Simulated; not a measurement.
# Scatterers in a linear C chain

Which defect blocks the current most, and in which spin?

Calculated with an electronic-structure code; DFT RPBE, plane waves, PAW; relaxation of a chain's period, in the first sound run; inputs show where later runs differ.

## 1. Set-up

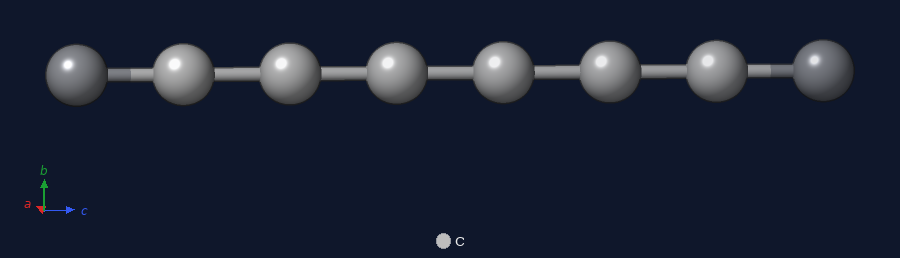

The cell as given, from the side, with the c axis across the page (carbon light grey). 1×1×5 cells are drawn. Some periodic images of atoms are drawn too.

The cell holds 1 atom: 1 C. Cell: a = 7.500 Å, b = 7.500 Å, c = 1.414 Å, α = 90.0°, β = 90.0°, γ = 90.0°. Vacuum lies along a and b. The structure's axis is c.

## 2. Relaxing the period

Band widths follow the bond lengths, so the chain is relaxed first. The atoms and the third cell vector are free; the box across stays fixed as vacuum. Moments are seeded so that a magnetic state can form if it lies lower. A Fermi-Dirac smearing is set since the result may be a metal. The pressure printed is a third of the stress's trace over the whole box, vacuum included; only the stress along the axis is relaxed.

input.yaml reads:

```yaml
crystal:
  lattice:
    - [7.5, 0.0, 0.0]
    - [0.0, 7.5, 0.0]
    - [0.0, 0.0, 1.4136]
  atoms:
    - { symbol: C, position: [0.5, 0.5, 0.0], spin: 0.3 }
magnetization:
  spin_polarized: true
kpoints:
  mp_grid: { grid: [1, 1, 57] }
scf:
  occupations: { method: fermi_dirac, width: 0.05 }
hamiltonian:
  xc: rpbe
relax:
  cell: { fix: [a, b, alpha, beta, gamma] }
  max_steps: 60
```

Run with:

```console
$ dft run input.yaml --threads 4 --pin off --max-ram 8192MiB --backend cpu --events-out ev --progress --plain --runs-dir out
```

Numbers of over 12 decimals in the logs are rounded to 6 here.

Output:

```text
Engine: dft, aarch64-unknown-linux-gnu
Pseudopotentials: kind: paw
Pseudopotential: C, paw, valence charge 4, recommended cutoff 420 eV (normal), C.paw
Functional definition: RPBE
  parameter kappa = 0.804
  parameter beta = 0.066725
  exchange = rpbe_x(kappa = kappa, mu = beta*pi^2/3)
  correlation = pbe_c(beta = beta)
Crystal: 1 atoms, lattice volume = 79.515 Å³
Basis set: ecut = 420 eV, 1581 PW (Γ), exchange–correlation on 108×108×20 points (8 copies of the dense FFT grid, shifted against one another)
Bands: 7, of which v1, the nominal top of the filled ones, is band 2 counted from 1 (1 counted from 0)
Symmetry: 16 space group operations
Space group: P4/mmm (ITA 123), of the structure as read, at distance tolerance 4.3e-5 Å
Magnetic group: BNS 123.339 (UNI 999), of the structure as read, at distance tolerance 4.3e-5 Å
k-points: 29 of 57
Non-local potential: C, projectors of the file, l = 0: 2, l = 1: 2, l = 2: 1
PAW form: soft (Blöchl's): semilocal exchange-correlation on the pseudo side does not see the compensation charge
PAW frozen core: C, regenerated for the run's functional, and the local potential with it (the file was generated under x = pbe(κ = 0.804, μ = 0.219515), c = pbe(β = 0.066725))
PAW one-centre angular grid: C, 110 points (default); XC on 64 Gauss nodes
Initial density: superposition of atomic densities (neutral atoms: chi_scale 0, normalization atom)
Starting moments: Σ|m| = 0.3 μB on 1 of 1 site
Initial wavefunctions: pseudopotential atomic-orbital guess
Functional: x = rpbe, c = pbe(β = 0.066725)
SCF iter   1: F=—  HF=-251.133763 eV  |F-HF|=—  |Δ(HF+E_count)|=         —  Δρ=1.97e-2 (↑1.32e-2 ↓1.97e-2)  dr2=7.22e-1  dr2_m=2.93e-2  M=0.042 μB ∫|m|=0.044 μB  β_m=0.30  ethr=3.10e-3  ⟨swp⟩=6.3  Hψ=3240  notcnv=0
preconditioner: auto → none  [insulator: Δε(μ)=0.443 eV  Ē_g=16.022 eV  σ=0.050 eV  W_gap=0.55  n_scr=8 (ndim 8)  ℏωp=7.2 eV  f_vac=0.680  D(μ)=0.42/eV (n_scr^D=4)  ε∞_Penn≈1.2]
SCF iter   2: F=—  HF=-250.938521 eV  |F-HF|=—  |Δ(HF+E_count)|=   1.95e-1  Δρ=1.21e-2 (↑8.27e-3 ↓1.21e-2)  dr2=2.14e-1  dr2_m=1.57e-2  M=0.036 μB ∫|m|=0.037 μB  β_m=0.30  ethr=3.10e-3  ⟨swp⟩=3.0  Hψ=1234  notcnv=0  defer=31
SCF iter   3: F=—  HF=-250.872815 eV  |F-HF|=—  |Δ(HF+E_count)|=   6.57e-2  Δρ=4.55e-3 (↑4.55e-3 ↓3.73e-3)  dr2=8.24e-3  dr2_m=7.97e-3  M=0.034 μB ∫|m|=0.035 μB  β_m=0.30  ethr=3.10e-3  ⟨swp⟩=2.2  Hψ=727  notcnv=0  defer=31
SCF iter   4: F=—  HF=-250.876188 eV  |F-HF|=—  |Δ(HF+E_count)|=   3.37e-3  Δρ=2.62e-3 (↑2.14e-3 ↓2.62e-3)  dr2=5.49e-4  dr2_m=4.04e-3  M=0.033 μB ∫|m|=0.033 μB  β_m=0.30  ethr=2.06e-4  ⟨swp⟩=2.8  Hψ=714  notcnv=0  defer=43
SCF iter   5: F=—  HF=-250.877745 eV  |F-HF|=—  |Δ(HF+E_count)|=   1.56e-3  Δρ=1.74e-3 (↑1.74e-3 ↓1.72e-3)  dr2=5.71e-6  dr2_m=2.18e-3  M=0.030 μB ∫|m|=0.030 μB  β_m=0.30  ethr=1.37e-5  ⟨swp⟩=2.7  Hψ=577  notcnv=0  defer=43
SCF iter   6: F=—  HF=-250.878695 eV  |F-HF|=—  |Δ(HF+E_count)|=   9.50e-4  Δρ=1.30e-3 (↑1.29e-3 ↓1.30e-3)  dr2=7.73e-7  dr2_m=1.22e-3  M=0.027 μB ∫|m|=0.027 μB  β_m=0.30  ethr=1.43e-7  ⟨swp⟩=2.1  Hψ=751  notcnv=0  defer=43
SCF iter   7: F=—  HF=-250.879226 eV  |F-HF|=—  |Δ(HF+E_count)|=   5.31e-4  Δρ=9.94e-4 (↑9.94e-4 ↓9.94e-4)  dr2=3.83e-9  dr2_m=7.20e-4  M=0.024 μB ∫|m|=0.024 μB  β_m=0.30  ethr=1.93e-8  ⟨swp⟩=2.2  Hψ=503  notcnv=0  defer=43
Mixer restart at iter 7: flushing history
spin-set hold released at iteration 7 (site moments contracting): the magnetisation degrees of freedom join the quasi-Newton model from the next iteration; the mixer history was flushed
SCF iter   8: F=—  HF=-250.879542 eV  |F-HF|=—  |Δ(HF+E_count)|=   3.16e-4  Δρ=7.77e-4 (↑7.77e-4 ↓7.77e-4)  dr2=1.86e-9  dr2_m=4.40e-4  M=0.021 μB ∫|m|=0.021 μB  β_m=0.60  ethr=9.58e-11  ⟨swp⟩=3.3  Hψ=634  notcnv=0  defer=43
SCF iter   9: F=—  HF=-250.880099 eV  |F-HF|=—  |Δ(HF+E_count)|=   5.56e-4  Δρ=1.77e-4 (↑1.77e-4 ↓1.77e-4)  dr2=7.33e-11  dr2_m=2.28e-5  M=0.007 μB ∫|m|=0.007 μB  β_m=0.82  ethr=4.64e-11  ⟨swp⟩=4.1  Hψ=835  notcnv=0  defer=43
SCF iter  10: F=—  HF=-250.880134 eV  |F-HF|=—  |Δ(HF+E_count)|=   3.56e-5  Δρ=3.86e-5 (↑3.85e-5 ↓3.86e-5)  dr2=6.26e-11  dr2_m=1.09e-6  M=0.001 μB ∫|m|=0.001 μB  β_m=0.91  ethr=1.83e-12  ⟨swp⟩=4.7  Hψ=800  notcnv=0  defer=43
SCF iter  11: F=—  HF=-250.880136 eV  |F-HF|=—  |Δ(HF+E_count)|=   2.10e-6  Δρ=3.51e-6 (↑3.51e-6 ↓3.32e-6)  dr2=6.90e-11  dr2_m=8.49e-9  M=-0.000 μB ∫|m|=0.000 μB  β_m=0.96  ethr=1.56e-12  ⟨swp⟩=4.6  Hψ=979  notcnv=0
SCF iter  12: F=—  HF=-250.880136 eV  |F-HF|=—  |Δ(HF+E_count)|=   1.20e-8  Δρ=4.61e-7 (↑4.61e-7 ↓3.43e-7)  dr2=5.73e-11  dr2_m=1.11e-10  M=0.000 μB ∫|m|=0.000 μB  β_m=0.82  ethr=1.56e-12  ⟨swp⟩=3.1  Hψ=799  notcnv=0
SCF iter  13: F=—  HF=-250.880136 eV  |F-HF|=—  |Δ(HF+E_count)|=  2.12e-10  Δρ=1.30e-7 (↑1.01e-7 ↓1.30e-7)  dr2=2.87e-12  dr2_m=9.39e-12  M=0.000 μB ∫|m|=0.000 μB  β_m=0.74  ethr=1.43e-12  ⟨swp⟩=2.0  Hψ=679  notcnv=0
SCF iter  14: F=-250.880136 eV  HF=-250.880136 eV  |F-HF|=4.26e-13  |Δ(HF+E_count)|=  2.06e-11  Δρ=1.91e-8 (↑1.80e-8 ↓1.91e-8)  dr2=7.54e-15  dr2_m=2.48e-13  M=0.000 μB ∫|m|=0.000 μB  ethr=1.00e-12  ⟨swp⟩=2.0  Hψ=650  notcnv=0
WARN: the starting moments were not kept: the SCF closed with an absolute magnetisation of 9.0e-7 μB, where they sum to 0.3 μB in size (1 site). That is at most 0.1 of that sum. Measured as dr2_m measures the in/out step, that magnetisation stands 4.2e-13 eV from none, at or under the dr2_threshold of 1.0e-7 eV: it is no larger than a step whose dr2_m would equal this threshold. The system may hold no moment; this SC [...]
SCF 1 converged in 14 iterations: F = -250.880136 eV  dr2 = 7.54e-15
  greatest PAW one-centre occupation: 0.631 electrons in one spin orbital (limit 2), on the C atom at site 0 (counted from 0), in its partial waves of l = 0
relax step   1: F+E_penalty+E_count = -250.88013638 eV  Δ(F+E_penalty+E_count) = +0.000e0 eV  max|allowed force component| = 0.000e0 eV/Å  Δτ_max = 0.0000 Å  P = -6.378 GPa  Ω = 79.515 Å³  fix = [a, b, alpha, beta, gamma]  reactions: a +0.021, b +0.021 GPa  (14 SCF iters, dr2 threshold 1.00e-7 eV, accepted)
Crystal: 1 atoms, lattice volume = 75.639 Å³
Basis set: ecut = 420 eV, 1501 PW (Γ), exchange–correlation on 108×108×20 points (8 copies of the dense FFT grid, shifted against one another)
Initial density: handed on by an earlier stage of this run
Starting moments: Σ|m| = 0.3 μB on 1 of 1 site; this step starts from the density that it was given
Initial wavefunctions: those handed on with the density
iter 1 solved again at ethr=1.70e-3 eV; its pass at ethr=3.10e-3 eV (dr2=6.80e-2 eV) is discarded
[...]
iter 6 did not close the SCF: its close was put off for a magnetic moment that had not settled (scf_convergence_deferred on its scf_iter line)
SCF iter   6: F=-251.357437 eV  HF=-251.357437 eV  |F-HF|=1.61e-8  |Δ(HF+E_count)|=   4.91e-7  Δρ=6.36e-6 (↑4.36e-6 ↓6.36e-6)  dr2=4.64e-9  dr2_m=1.63e-8  M=0.000 μB ∫|m|=0.000 μB  β_m=0.96  ethr=3.20e-10  ⟨swp⟩=4.2  Hψ=950  notcnv=0
iter 7 did not close the SCF: its close was put off for a magnetic moment that had not settled (scf_convergence_deferred on its scf_iter line)
SCF iter   7: F=-251.357437 eV  HF=-251.357437 eV  |F-HF|=8.48e-11  |Δ(HF+E_count)|=   3.49e-8  Δρ=7.12e-7 (↑7.12e-7 ↓4.20e-7)  dr2=1.45e-10  dr2_m=1.49e-10  M=0.000 μB ∫|m|=0.000 μB  β_m=0.94  ethr=1.16e-10  ⟨swp⟩=1.6  Hψ=1174  notcnv=0
SCF iter   8: F=-251.357437 eV  HF=-251.357437 eV  |F-HF|=4.26e-13  |Δ(HF+E_count)|=  2.70e-10  Δρ=7.70e-8 (↑7.70e-8 ↓3.03e-8)  dr2=2.22e-12  dr2_m=9.17e-13  M=0.000 μB ∫|m|=0.000 μB  ethr=3.63e-12  ⟨swp⟩=1.0  Hψ=1101  notcnv=0
the starting moments were not kept: the SCF closed with an absolute magnetisation of 1.2e-6 μB, where they sum to 0.3 μB in size (1 site). That is at most 0.1 of that sum. Measured as dr2_m measures the in/out step, that magnetisation stands 8.3e-13 eV from none, at or under the dr2_threshold of 1.0e-7 eV: it is no larger than a step whose dr2_m would equal this threshold.
SCF 3 converged in 8 iterations: F = -251.357437 eV  dr2 = 2.22e-12
  greatest PAW one-centre occupation: 0.701 electrons in one spin orbital (limit 2), on the C atom at site 0 (counted from 0), in its partial waves of l = 0
relax step   3: F+E_penalty+E_count = -251.35743667 eV  Δ(F+E_penalty+E_count) = -1.093e-1 eV  max|allowed force component| = 0.000e0 eV/Å  Δτ_max = 0.0000 Å  P = +0.835 GPa  Ω = 71.762 Å³  energy of the carried Pulay correction = +1.973e-3 eV  fix = [a, b, alpha, beta, gamma]  reactions: a +0.033, b +0.033 GPa  (8 SCF iters, dr2 threshold 1.00e-7 eV, accepted)
[...]
relax step   4: F+E_penalty+E_count = -251.36195796 eV  Δ(F+E_penalty+E_count) = -4.521e-3 eV  max|allowed force component| = 0.000e0 eV/Å  Δτ_max = 0.0000 Å  P = +0.010 GPa  Ω = 72.394 Å³  energy of the carried Pulay correction = +1.801e-3 eV  fix = [a, b, alpha, beta, gamma]  reactions: a +0.033, b +0.033 GPa  (7 SCF iters, dr2 threshold 1.00e-7 eV, accepted)
[...]
relax step   5: F+E_penalty+E_count = -251.36087092 eV  Δ(F+E_penalty+E_count) = +1.087e-3 eV  max|allowed force component| = 0.000e0 eV/Å  Δτ_max = 0.0000 Å  P = -0.010 GPa  Ω = 72.394 Å³  fix = [a, b, alpha, beta, gamma]  reactions: a +0.016, b +0.016 GPa  stress off target by 6.12e-2 GPa on what of the cell is left free  SCF on the basis re-selected at this cell (its energy is not comparable with the rows above)  (5 SCF iters)
[...]
relax step   6: F+E_penalty+E_count = -251.36087879 eV  Δ(F+E_penalty+E_count) = -7.872e-6 eV  max|allowed force component| = 0.000e0 eV/Å  Δτ_max = 0.0000 Å  P = +0.010 GPa  Ω = 72.378 Å³  energy of the carried Pulay correction = +4.798e-6 eV  fix = [a, b, alpha, beta, gamma]  reactions: a +0.016, b +0.016 GPa  (6 SCF iters, dr2 threshold 9.37e-9 eV, accepted)
iter 1 solved again at ethr=7.30e-8 eV; its pass at ethr=3.10e-3 eV (dr2=2.92e-6 eV) is discarded
SCF iter   1: F=—  HF=-251.360878 eV  |F-HF|=—  |Δ(HF+E_count)|=         —  Δρ=2.30e-7 (↑2.30e-7 ↓2.30e-7)  dr2=2.17e-11  dr2_m=1.74e-13  M=0.000 μB ∫|m|=0.000 μB  β_m=0.30  ethr=7.30e-8  ⟨swp⟩=3.3  Hψ=4389  notcnv=0
eigensolver tolerance schedule: the retry pair's looser diagonalisation over-reported the residual by 134870.46 of it (diagonalisation noise at an unbounded share of the residual, at the tolerance the schedule requests for it); recorded, not acted on — ethr = c·dr2/N_el stays at c = 1.0e-1
preconditioner: auto → none  [insulator: Δε(μ)=0.738 eV  Ē_g=19.003 eV  σ=0.050 eV  W_gap=0.75  n_scr=12 (ndim 8)  ℏωp=8.7 eV  f_vac=0.732  D(μ)=0.53/eV (n_scr^D=4)  ε∞_Penn≈1.2]
SCF iter   2: F=—  HF=-251.360878 eV  |F-HF|=—  |Δ(HF+E_count)|=   3.70e-7  Δρ=1.74e-7 (↑1.71e-7 ↓1.74e-7)  dr2=9.94e-12  dr2_m=1.21e-13  M=0.000 μB ∫|m|=0.000 μB  β_m=0.34  ethr=1.00e-12  ⟨swp⟩=3.7  Hψ=1544  notcnv=0
SCF iter   3: F=-251.360878 eV  HF=-251.360878 eV  |F-HF|=3.47e-11  |Δ(HF+E_count)|=  3.93e-11  Δρ=1.19e-7 (↑1.16e-7 ↓1.19e-7)  dr2=4.05e-12  dr2_m=8.65e-14  M=0.000 μB ∫|m|=0.000 μB  ethr=1.00e-12  ⟨swp⟩=3.6  Hψ=1271  notcnv=0
the starting moments were not kept: the SCF closed with an absolute magnetisation of 4.3e-7 μB, where they sum to 0.3 μB in size (1 site). That is at most 0.1 of that sum. Measured as dr2_m measures the in/out step, that magnetisation stands 1.0e-13 eV from none, at or under the dr2_threshold of 1.0e-11 eV: it is no larger than a step whose dr2_m would equal this threshold.
SCF 7 converged in 3 iterations: F = -251.360878 eV  dr2 = 4.05e-12
relax step   7: F+E_penalty+E_count = -251.36087757 eV  Δ(F+E_penalty+E_count) = +1.227e-6 eV  max|allowed force component| = 0.000e0 eV/Å  Δτ_max = 0.0000 Å  P = +0.010 GPa  Ω = 72.378 Å³  fix = [a, b, alpha, beta, gamma]  reactions: a +0.016, b +0.016 GPa  stress off target by 1.60e-3 GPa on what of the cell is left free  SCF on the basis re-selected at this cell (its energy is not comparable with the rows above)  (3 SCF iters)
basis re-selected at this cell: Δ(F+E_penalty+E_count) = +1.227e-6 eV, ΔP = +0.000 GPa vs the last step (what re-selecting the basis moved, of the pressure what is left beyond the Pulay correction that the steps carried, after the strain that the cell walked since its last selection, with what the two solves' SCF thresholds leave and, on support functions, any second-order correction that the steps lacked; it is no measure of the basis error at this ecutwfc). This SCF's stress stands 1.60e-3 GPa from its target on what of the cell is left free (relax.cell.stress_tol is 5.00e-2 GPa) and its largest allowed force component is 0.00e0 eV/Å (relax.f_tol is 1.00e-2 eV/Å): [rest of the remark cut]
SCF converged after 3 iterations
Magnetization: 0.0000 μB (2.0000 up, 2.0000 down)
Absolute magnetization: 0.0000 μB (∫|ρ↑−ρ↓|, with the PAW one-centre terms)
Spin contamination: 0.0000 ħ² per cell (⟨S²⟩ above its minimum at these occupations)
Per-site moments (μB) at R_I (Å): [(1.329242377121362e-7, 0.530775)]
Free energy (F): -251.360878 eV
Harris-Foulkes:  -251.360878 eV  (|F-HF|=3.47e-11)
Internal energy: -251.356931 eV  (E = F + TS)
E sigma→0 (E₀):  -251.358904 eV
Entropy (-TS):   -0.003946 eV (-3.946 meV/atom)
Fermi energy:    -3.858383 eV
--- Per-component energies (eV) ---
  E_band       = -47.991397
  E_kinetic    = 88.162845
  E_local      = -459.813233  (includes V_loc(G=0)·N_el)
  E_nonlocal   = 27.198636
  E_hartree    = 180.253739
  E_xc         = -46.862544
  E_vxc        = -57.633364  (∫ρ·V_xc dr)
  E_paw        = -100.504069  (= ΣΔE_a)
  E_vpaw       = -6.413779  (= ΣTr[D̂ρ^β])
  E_aug_tail   = 0.000008  (compensation charges beyond the density's cutoff)
  E_ewald      = 60.222501
  E_core_change = -0.014814  (= ΣΔE_core)
  E_smearing   = -0.003946  (= −TS)
  E_closure    = 0.000000  (closes the sum)
  Σ components = -251.360878   (vs F -251.360878, Δ=0.00e0)
--- Forces (eV/Å), atoms counted from 1 ---
  atom   1  C      0.00000000     0.00000000     0.00000000
  max |Σ_I F_I| component: 8.68e-30 eV/Å
--- Stress (GPa, compression-positive) ---
        0.015568       0.000000       0.000000
        0.000000       0.015568       0.000000
        0.000000       0.000000      -0.001597
  P = ⅓ Tr σ = 0.0098 GPa (0.098 kbar)
--- Relaxed structure (5 steps of the walk, 5 accepted, 2 SCFs on fresh bases) ---
  F+E_penalty+E_count = -251.36087757 eV   max|allowed force component| = 0.000e0 eV/Å   (the final SCF, on the basis selected at the relaxed cell)
  cell:  # Å, volume = 72.3784 Å³
    - [7.5, 0.0, 0.0]
    - [0.0, 7.5, 0.0]
    - [0.0, 0.0, 1.286728]
  atoms:
    - { symbol: C, position: [0.5, 0.5, 0.0] }
```

Elapsed: 5.2 s, on 4 threads of Arm Neoverse V1, shared host; peak memory 0.31 GiB; 19 s of CPU time.

Step by step:

```
step  energy less that of the first step (eV)  largest force component (eV/Å)  pressure (GPa)  volume (Å³)
   1                                   0.0000                          0.0000           -6.38        79.52
   2                                  -0.3680                          0.0000           -3.50        75.64
   3                                  -0.4773                          0.0000            0.84        71.76
   4                                  -0.4818                          0.0000            0.01        72.39
  5*                                  -0.4807                          0.0000           -0.01        72.39
   6                                  -0.4807                          0.0000            0.01        72.38
  7*                                  -0.4807                          0.0000            0.01        72.38
```

Relaxation steps marked * repeat the geometry before them on a plane-wave basis chosen anew for their cell, so energy and pressure can jump there.

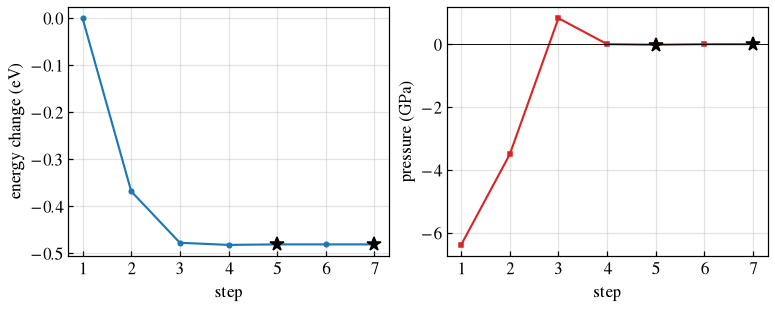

Energy and pressure along the relaxation. Stars mark steps on a basis chosen anew.

```
cell as run  before  after  change
      c (Å)   1.414  1.287  -9.0 %
```

The relaxed structure:

```xyz
1
Lattice="7.5000 0.0000 0.0000 0.0000 7.5000 0.0000 0.0000 0.0000 1.2867" Properties=species:S:1:pos:R:3
C     3.7500    3.7500    0.0000
```

Numbers from this step:

- energy at zero smearing: -251.3589 eV
- cell length along the wire: 1.287 Å

The cell's length comes to 1.287 Å with no moment.

[end of part 1 of 5]

[Logs are printed without paths, hosts, clocks, repeated set-up lines and the standing remarks that a program may print on its own settings, such as how far it seeks lower states.]

[Hosts, paths, dates, database ids (printed as entryN), source tags and the programs' standing remarks are cut or masked in the printed files.]
